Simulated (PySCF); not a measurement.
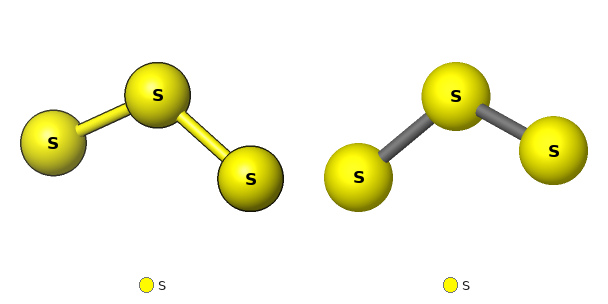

The same structure drawn twice, from different directions.

The geometry was computed by an optimisation with B3LYP/def2-TZVP.

What does the picture show?

Formula S₃. This geometry has C2v symmetry. Coordination: 1 S bent.

More results for the same structure follow; atom numbers are the same in all pictures, views and colours differ.

## Dipole moment

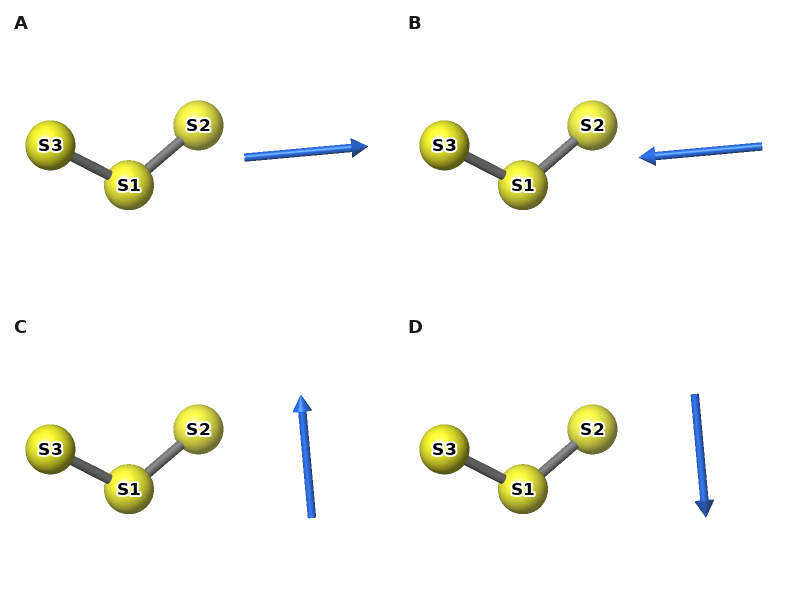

The same molecule four times, each with an arrow. Method: RKS-based B3LYP, S def2-TZVP; non-relativistic; density fitting (PySCF 2.14.0).

Which arrow points along the dipole moment, from the negative to the positive end?

Answer. D. The dipole moment is 0.54 D; it points from the side of S2, S3 to the side of S1 (the outermost atoms at the two ends).

## Vibrations

Harmonic vibrations computed with RKS-based B3LYP, S def2-TZVP; non-relativistic; density fitting (PySCF 2.14.0) at a stationary point of the same level.

List the wavenumbers.

Answer. 3 modes: 263, 596, 686 cm⁻¹.

## Charges

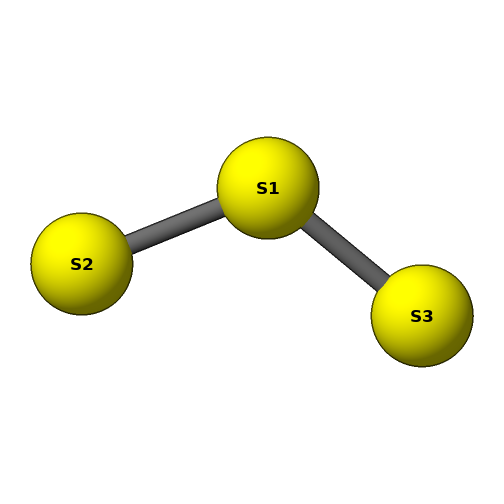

The questions are on atomic polar tensor charges. Method: RKS-based B3LYP, S def2-TZVP; non-relativistic; density fitting (PySCF 2.14.0).

Give the atomic polar tensor charges atom by atom.

| atom | value (e) |
| --- | --- |
| S1 | 0.66 |
| S2 | −0.33 |
| S3 | −0.33 |

The PySCF run behind this (3 atoms in its input) needed 29 s on 2 threads of Arm Neoverse N1. The host was shared with other jobs, which can slow a run.
